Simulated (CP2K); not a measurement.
## Core excitations of methylpyrazine

Where do the core excitations of methylpyrazine lie (N K edge), and which settings decide that?

Main program and level: CP2K 2026.2; linear-response TDDFT with core-valence separation, all-electron GAPW.

### 1. Starting point

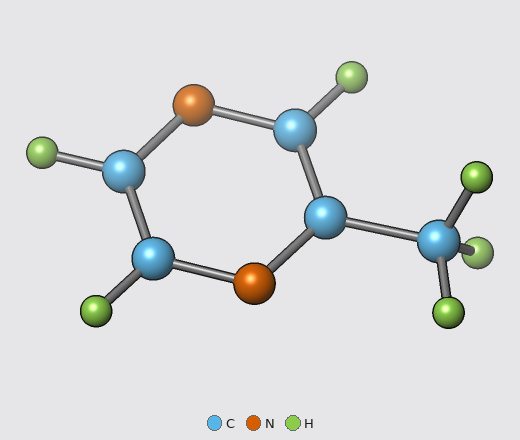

The starting structure, seen tilted (carbon blue, nitrogen orange, hydrogen green).

Bond lengths: C1–C2 1.496 Å, C2–C3 1.392 Å, C3–N4 1.354 Å, N4–C5 1.351 Å, C5–C6 1.384 Å, C2–N7 1.356 Å, C6–N7 1.353 Å, C1–H8 1.094 Å, C1–H9 1.094 Å, C1–H10 1.095 Å, C3–H11 1.085 Å, C5–H12 1.084 Å, C6–H13 1.084 Å. Angles: C1–C2–C3 120.6°, C1–C2–N7 118.0°, C3–C2–N7 121.3°, C2–C1–H8 110.2°, C2–C1–H9 110.2°, C2–C1–H10 110.8°, H8–C1–H9 109.2°, H8–C1–H10 108.1°, H9–C1–H10 108.1°, C2–C3–N4 123.0°, C2–C3–H11 121.6°, N4–C3–H11 115.4°, C3–N4–C5 115.1°, N4–C5–C6 122.4°.

### 2. Relaxing the start structure

The start structure is a rough guess, built from the bonding pattern.

run.inp reads:

```
&GLOBAL
  PROJECT mol
  RUN_TYPE GEO_OPT
  PRINT_LEVEL LOW
  PREFERRED_DIAG_LIBRARY SCALAPACK
&END GLOBAL
&MOTION
  &GEO_OPT
    OPTIMIZER BFGS
    MAX_ITER 60
    MAX_FORCE 6.0E-4
    MAX_DR 6.0E-3
    RMS_DR 3.0E-3
  &END GEO_OPT
&END MOTION
&FORCE_EVAL
  &DFT
    BASIS_SET_FILE_NAME BASIS_MOLOPT_UZH
    POTENTIAL_FILE_NAME POTENTIAL_UZH
    CHARGE 0
    &MGRID
      CUTOFF 320
      REL_CUTOFF 40
    &END MGRID
    &SCF
      EPS_SCF 1.0E-6
      MAX_SCF 60
    &END SCF
    &XC
      &XC_FUNCTIONAL PBE
      &END XC_FUNCTIONAL
    &END XC
  &END DFT
  &SUBSYS
    &CELL
      ABC 13 13 13
      PERIODIC XYZ
    &END CELL
    &TOPOLOGY
      &CENTER_COORDINATES
      &END CENTER_COORDINATES
    &END TOPOLOGY
    &COORD
      C     1.988000   -0.511200   -0.245200
      C     0.545400   -0.153000   -0.078500
      C     0.163900    0.871900    0.782100
      N    -1.127100    1.235100    0.968800
      C    -2.030800    0.527900    0.255400
      C    -1.662100   -0.493100   -0.603000
      N    -0.372000   -0.855300   -0.788900
      H     2.413400   -0.825400    0.712900
      H     2.550300    0.348000   -0.623800
      H     2.105000   -1.335200   -0.956500
      H     0.893800    1.436500    1.352500
      H    -3.069200    0.805700    0.393000
      H    -2.398600   -1.051700   -1.168800
    &END COORD
    &KIND C
      BASIS_SET TZV2P-MOLOPT-PBE-GTH-q4
      POTENTIAL GTH-PBE-q4
    &END KIND
    &KIND N
      BASIS_SET TZV2P-MOLOPT-PBE-GTH-q5
      POTENTIAL GTH-PBE-q5
    &END KIND
    &KIND H
      BASIS_SET TZV2P-MOLOPT-PBE-GTH-q1
      POTENTIAL GTH-PBE-q1
    &END KIND
  &END SUBSYS
&END FORCE_EVAL
```

Launch:

```console
$ OMP_NUM_THREADS=2 cp2k.psmp -i run.inp -o run.out
```

Numbers of over 12 decimals in the logs are rounded to 6 here.

The program printed:

```text
 [... set-up and first SCF ...]
    17 DIIS/Diag.  0.78E-06    2.0     0.00000064       -51.8780440429  4.33E-13
  *** SCF run converged in    17 steps ***
  Electronic density on regular grids:        -36.0000000000        0.0000000000
  Core density on regular grids:               35.9999999975       -0.0000000025
  Total charge density on r-space grids:       -0.0000000025
  Total charge density g-space grids:          -0.0000000025
  Overlap energy of the core charge distribution:               2.75348e-06
[...]
Total charge density on r-space grids:       -0.0000000022
  Total charge density g-space grids:          -0.0000000022
  Overlap energy of the core charge distribution:               2.34368e-06
  Self energy of the core charge distribution:               -124.791425
  Core Hamiltonian energy:                                     38.335107
  Hartree energy:                                              50.438805
  Exchange-correlation energy:                                -15.861714
  Total energy:                                               -51.879225
 ENERGY| Total FORCE_EVAL ( QS ) energy [hartree]            -51.879225
```

Elapsed: 6.9 min, on 2 threads of Arm Neoverse N1, shared host; peak memory 1.2 GiB; 12 min of CPU time.

The optimisation converged. Bond lengths (Å): C1–C2 1.504, C2–C3 1.409, C2–N7 1.347, C3–N4 1.340, N4–C5 1.346, C5–C6 1.396, C6–N7 1.345, C–H 1.092 to 1.100.

### 3. N K edge, PBEh(45%), aug-cc-pVDZ

One atom of each bonding pattern is excited: N4 (bonded to 2 C) and N7 (bonded to 2 C).

run.inp reads:

```
&GLOBAL
  PROJECT mol
  RUN_TYPE ENERGY
  PRINT_LEVEL LOW
  PREFERRED_DIAG_LIBRARY SCALAPACK
&END GLOBAL
&FORCE_EVAL
  &DFT
    BASIS_SET_FILE_NAME EMSL_BASIS_SETS
    POTENTIAL_FILE_NAME POTENTIAL
    AUTO_BASIS RI_XAS MEDIUM
    CHARGE 0
    &MGRID
      CUTOFF 300
      REL_CUTOFF 50
      NGRIDS 5
    &END MGRID
    &QS
      METHOD GAPW
    &END QS
    &POISSON
      PERIODIC NONE
      PSOLVER WAVELET
    &END POISSON
    &SCF
      SCF_GUESS ATOMIC
      EPS_SCF 1.0E-07
      MAX_SCF 60
    &END SCF
    &XC
      &XC_FUNCTIONAL
        &HYB_GGA_XC_PBEH
          _BETA 0.45
        &END HYB_GGA_XC_PBEH
      &END XC_FUNCTIONAL
      &HF
        FRACTION 0.45
        &MEMORY
          MAX_MEMORY 4800
        &END MEMORY
      &END HF
    &END XC
    &XAS_TDP
      &DONOR_STATES
        DEFINE_EXCITED BY_INDEX
        ATOM_LIST 4 7
        STATE_TYPES 1s 1s
        N_SEARCH 7
        LOCALIZE
      &END DONOR_STATES
      TAMM_DANCOFF T
      N_EXCITED 30
      GRID N 150 200
      &KERNEL
        RI_REGION 3
        &XC_FUNCTIONAL
          &HYB_GGA_XC_PBEH
            _BETA 0.45
          &END HYB_GGA_XC_PBEH
        &END XC_FUNCTIONAL
        &EXACT_EXCHANGE
          FRACTION 0.45
        &END EXACT_EXCHANGE
      &END KERNEL
    &END XAS_TDP
    &LOCALIZE
    &END LOCALIZE
  &END DFT
  &SUBSYS
    &CELL
      ABC 14 14 14
      PERIODIC NONE
    &END CELL
    &TOPOLOGY
      &CENTER_COORDINATES
      &END CENTER_COORDINATES
    &END TOPOLOGY
    &COORD
      C     2.001406   -0.489012   -0.251422
      C     0.548146   -0.144367   -0.077426
      C     0.129878    0.868928    0.808110
      N    -1.154330    1.205199    0.988423
      C    -2.043777    0.503820    0.261050
      C    -1.644265   -0.502215   -0.620082
      N    -0.353755   -0.838143   -0.798704
      H     2.454322   -0.793455    0.703126
      H     2.572685    0.375048   -0.620385
      H     2.101830   -1.310698   -0.968567
      H     0.866395    1.428779    1.391597
      H    -3.098541    0.756478    0.388653
      H    -2.379994   -1.060361   -1.204373
    &END COORD
    &KIND C
      BASIS_SET aug-cc-pVDZ
      POTENTIAL ALL
    &END KIND
    &KIND N
      BASIS_SET aug-cc-pVDZ
      POTENTIAL ALL
    &END KIND
    &KIND H
      BASIS_SET aug-cc-pVDZ
      POTENTIAL ALL
    &END KIND
  &END SUBSYS
&END FORCE_EVAL
```

The program printed:

```text
[banner, memory and clock lines left out]
 [... set-up lines ...]
 [... banner ...]
 TOTAL NUMBERS AND MAXIMUM NUMBERS
  Total number of            - Atomic kinds:                                   3
                             - Atoms:                                         13
                             - Shell sets:                                    86
                             - Shells:                                        93
                             - Primitive Cartesian functions:                161
                             - Cartesian basis functions:                    229
                             - Spherical basis functions:                    215
  Maximum angular momentum of the orbital basis functions:                     2
 SCF PARAMETERS         Density guess:                                    ATOMIC
                        max_scf:                                              60
                        max_scf_history:                                       0
                        max_diis:                                              4
                        eps_scf:                                        1.00E-07
                        eps_scf_history:                                0.00E+00
                        eps_diis:                                       1.00E-01
                        eps_eigval:                                     1.00E-05
                        level_shift [a.u.]:                             0.000000
                        Mixing method:                           DIRECT_P_MIXING
                        No outer SCF
 Extrapolation method: initial_guess
 Number of electrons:                                                         50
 Number of occupied orbitals:                                                 25
 Number of molecular orbitals:                                                25
 Number of orbital functions:                                                215
 Number of independent orbital functions:                                    215
 SCF WAVEFUNCTION OPTIMIZATION
  Step     Update method      Time    Convergence         Total energy    Change
     1 P_Mix/Diag. 0.40E+00   33.9     0.98740885      -305.4794059261 -3.05E+02
     2 P_Mix/Diag. 0.40E+00    6.8     0.42084015      -304.3608144384  1.12E+00
     3 P_Mix/Diag. 0.40E+00    6.8     0.24122656      -303.8533481183  5.07E-01
     4 P_Mix/Diag. 0.40E+00    6.7     0.13564042      -303.6111358525  2.42E-01
     5 P_Mix/Diag. 0.40E+00    6.7     0.07478698      -303.4889801769  1.22E-01
     6 DIIS/Diag.  0.39E-02    6.6     0.08540230      -303.4242916342  6.47E-02
     7 DIIS/Diag.  0.68E-03    6.6     0.00124017      -303.3400925819  8.42E-02
     8 DIIS/Diag.  0.25E-03    6.6     0.00054369      -303.3400948037 -2.22E-06
     9 DIIS/Diag.  0.22E-03    6.6     0.00046433      -303.3400951590 -3.55E-07
    10 DIIS/Diag.  0.54E-04    6.6     0.00004382      -303.3400952864 -1.27E-07
    11 DIIS/Diag.  0.14E-04    6.7     0.00002004      -303.3400952928 -6.34E-09
    12 DIIS/Diag.  0.10E-04    6.6     0.00000625      -303.3400952931 -3.57E-10
    13 DIIS/Diag.  0.31E-05    6.6     0.00000149      -303.3400952932 -6.01E-11
    14 DIIS/Diag.  0.82E-06    6.6     0.00000100      -303.3400952932 -1.72E-11
    15 DIIS/Diag.  0.42E-06    6.6     0.00000041      -303.3400952932 -1.19E-12
    16 DIIS/Diag.  0.15E-06    6.6     0.00000019      -303.3400952932 -5.68E-14
    17 DIIS/Diag.  0.90E-07    6.6     0.00000006      -303.3400952932 -1.14E-13
  *** SCF run converged in    17 steps ***
  Electronic density on regular grids:        -36.9317470784       13.0682529216
  Core density on regular grids:               50.0000000000       -0.0000000000
  Hard and soft densities (Lebedev):         -262.9046802522     -249.8364269733
  Total Rho_soft + Rho1_hard - Rho1_soft      -50.0000003573
  Total charge density (r-space):              -0.0000003573
  Total Rho_soft + Rho0_soft (g-space):        -0.0000004267
  Overlap energy of the core charge distribution:               8.17745e-06
  Self energy of the core charge distribution:               -249.625730
  Core Hamiltonian energy:                                    -48.719746
  Hartree energy:                                              95.965330
  Exchange-correlation energy:                                 -9.722172
  Hartree-Fock Exchange energy:                               -18.539434
  GAPW| Exc from hard and soft atomic rho1:                   -14.535771
  GAPW| local Eh = 1 center integrals:                        -58.162579
  Total energy:                                              -303.340095
  !===========================================================================!
  !                              XAS TDP                                      !
  !    Starting TDDFPT driven X-rays absorption spectroscopy calculations     !
  !===========================================================================!
  # Create and initialize the XAS_TDP environment
 LOCALIZE| The spread relative to a set of orbitals is computed
 LOCALIZE| Orbitals to be localized: Those with index between          1 and        7
 LOCALIZE| Spread defined by the Berry phase operator
 LOCALIZE| Optimal unitary transformation generated by Jacobi algorithm
  XAS_TDP| Reference calculation: Restricted Closed-Shell Kohn-Sham
  XAS_TDP| Tamm-Dancoff Approximation (TDA): On
  XAS_TDP| Transition Dipole Representation: VELOCITY
  XAS_TDP| EPS_PGF_XAS: 1.0E-05 (= EPS_PGF_ORB)
  XAS_TDP| EPS_FILTER: 1.0E-10
  XAS_TDP| Radial Grid(s) Info: Kind,  na,  nr
                                   N, 150, 200
  XAS_TDP| RI Region's Radius:  3.00 Ang
  XAS_TDP| XC Kernel Functional(s) used for the kernel:
 [... set-up lines ...]
  XAS_TDP| Exact Exchange Kernel: Yes
  EXACT_EXCHANGE| Scale: 0.450
  EXACT_EXCHANGE| Potential : Coulomb
  EXACT_EXCHANGE| EPS_SCREENING: 1.0E-08
  XAS_TDP| Overlap matrix occupation:  1.00
  # Localizing core orbitals for better identification
    Spread Functional     sum_in -w_i ln(|z_in|^2)    sum_in w_i(1-|z_in|^2)
                          sum_in w_i(1-|z_in|^2)/n
    Initial Spread (Berry) :                 0.9220652169        0.9205240994
                                             0.1315034428
    Localization by iterative Jacobi rotation
    Localization  for spin   1 converged in      2 iterations
    Spread Functional     sum_in -w_i ln(|z_in|^2)    sum_in w_i(1-|z_in|^2)
                          sum_in w_i(1-|z_in|^2)/n
    Total Spread (Berry) :                   0.6339804087        0.6334307512
                                             0.0904901073
  # Diagonalize localized MOs wrt the KS matrix in the subspace of each excited
    atom for better donor state identification.
  # Assign the relevant subset of the    7  lowest energy MOs to excited atoms
                    Associated    Associated        Distance to   MO spread (Ang^2)
  Spin  MO index    atom index     atom kind    MO center (Ang)   -w_i ln(|z_ij|^2)
     1         1             4             N          1.831E-04           1.985E-02
     1         2             7             N          1.782E-04           1.985E-02
  # Integrating the xc kernel on the atomic grids ...
      Excited atom, natoms in RI_REGION:
                 4                    8
                 7                    9
  # Computing the RI 3-center Coulomb integrals ...
  # Computing the RI 3-center Exchange integrals for batch    1(/   1) of 2 atoms of kind: N
  # Start of calculations for donor state of type 1s for atom   4 of kind N
    The following localized MO(s) have been associated with the donor state(s)
    based on the overlap with the components of a minimal STO basis:
                                             Spin   MO index     overlap(sum)
                                                1          1          0.99099
    The next best overlap for spin 1 is 0.00000 for MO with index    1
    Mulliken population analysis retricted to the associated MO(s) yields:
                                                  Spin  MO index     charge
                                                     1         1      0.991
    Calculations done:
    First singlet XAS excitation energy (eV):                394.528963
  # Start of calculations for donor state of type 1s for atom   7 of kind N
    The following localized MO(s) have been associated with the donor state(s)
    based on the overlap with the components of a minimal STO basis:
                                             Spin   MO index     overlap(sum)
                                                1          2          0.98988
    The next best overlap for spin 1 is 0.00000 for MO with index    1
    Mulliken population analysis retricted to the associated MO(s) yields:
                                                  Spin  MO index     charge
                                                     1         2      0.989
    Calculations done:
    First singlet XAS excitation energy (eV):                394.597926
  !===========================================================================!
  !     End of TDDFPT driven X-rays absorption spectroscopy calculations      !
  !===========================================================================!
 ENERGY| Total FORCE_EVAL ( QS ) energy [hartree]           -303.340095
```

Run time: 2.7 min. Hardware: 2 threads; peak memory 2.6 GiB; 4.8 min of CPU time.

215 basis functions. The leading line of an atom is its first one with 35 % of the strongest within 2.5 eV of its lowest line over the strength cut. The first lines with a strength over 0.0015, states within 0.01 eV together:

```
              atom  energy (eV)  states  strength, one atom
N4 (bonded to 2 C)       394.53       1              0.0544
                         401.69       1              0.0042
                         402.18       1              0.0021
                         402.46       2              0.0035
                         402.66       1              0.0034
                         402.83       1              0.0038
                         403.23       1              0.0051
N7 (bonded to 2 C)       394.60       1              0.0525
                         400.37       1              0.0030
                         401.20       1              0.0053
                         401.60       1              0.0020
                         401.81       1              0.0027
                         402.46       2              0.0030
                         402.71       1              0.0095
```

On this uncorrected scale the thresholds (GW2X ionisation energy less its shift, from the run below) lie at N4 401.2 and N7 401.1 eV; lines above them are discretised continuum.

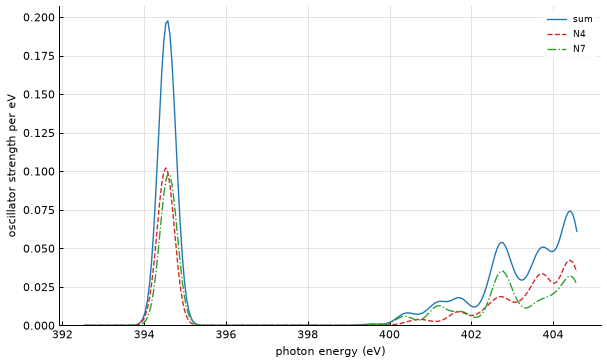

The N K spectrum of all atoms, Gaussian full width 0.5 eV.

### 4. GW2X correction, N K edge

Changed: GW2X switched on. The orbitals of the earlier run with this functional and basis are copied in, so most of the SCF is skipped.

run.inp, as its differences from that of step 3:

```diff
@@ -25,3 +25,3 @@
     &SCF
-      SCF_GUESS ATOMIC
+      SCF_GUESS RESTART
       EPS_SCF 1.0E-07
@@ -64,2 +64,4 @@
       &END KERNEL
+      &GW2X
+      &END GW2X
     &END XAS_TDP
```

The program printed:

```text
 [... SCF ...]
 Total energy:                                              -303.340095
 [...]
  # Start of calculations for donor state of type 1s for atom   4 of kind N
    The following localized MO(s) have been associated with the donor state(s)
    based on the overlap with the components of a minimal STO basis:
                                             Spin   MO index     overlap(sum)
                                                1          1          0.99099
    The next best overlap for spin 1 is 0.00000 for MO with index    1
    Mulliken population analysis retricted to the associated MO(s) yields:
                                                  Spin  MO index     charge
                                                     1         1      0.991
    - GW2X correction for donor MO with spin  1 and MO index    1:
                             iteration                convergence (eV)
                                     1                       13.843100
                                     2                        3.901042
                                     3                        0.103757
                                     4                        0.000060
      Final GW2X shift for this donor MO (eV):   4.941115
    Calculations done:
    First singlet XAS excitation energy (eV):                399.470082
    Ionization potentials for XPS (GW2X):                    406.093034
  # Start of calculations for donor state of type 1s for atom   7 of kind N
    The following localized MO(s) have been associated with the donor state(s)
    based on the overlap with the components of a minimal STO basis:
                                             Spin   MO index     overlap(sum)
                                                1          2          0.98988
    The next best overlap for spin 1 is 0.00000 for MO with index    1
    Mulliken population analysis retricted to the associated MO(s) yields:
                                                  Spin  MO index     charge
                                                     1         2      0.989
    - GW2X correction for donor MO with spin  1 and MO index    2:
                             iteration                convergence (eV)
                                     1                       13.873686
                                     2                        3.968846
                                     3                        0.108234
                                     4                        0.000066
      Final GW2X shift for this donor MO (eV):   4.838473
    Calculations done:
    First singlet XAS excitation energy (eV):                399.436396
    Ionization potentials for XPS (GW2X):                    405.898771
  !===========================================================================!
  !     End of TDDFPT driven X-rays absorption spectroscopy calculations      !
  !===========================================================================!
 ENERGY| Total FORCE_EVAL ( QS ) energy [hartree]           -301.741460
```

Run time: 60 s. Hardware: 2 threads; peak memory 2.8 GiB; 1.8 min of CPU time.

The closing ENERGY line (-301.741 Ha) differs from the SCF total energy (-303.340 Ha); it is printed after the GW2X step and isn't used here.

Against PBEh(45%) in aug-cc-pVDZ, the leading lines move by +4.94 eV (N4, to 399.47) and +4.84 eV (N7, to 399.44).

```
atom  GW2X shift (eV)  core ionisation energy (eV)  leading line (eV)  term value (eV)
  N4             4.94                       406.09             399.47             6.62
  N7             4.84                       405.90             399.44             6.46
```

(Continued in part 2 of 2.)

[Banner, clock and machine lines of the logs are left out without a mark of their own.]

[Logs are printed without paths, hosts, clocks, repeated set-up lines and the standing remarks that a program may print on its own settings, such as how far it seeks lower states.]

[Hosts, paths, dates, database ids (printed as entryN), source tags and the programs' standing remarks are cut or masked in the printed files.]
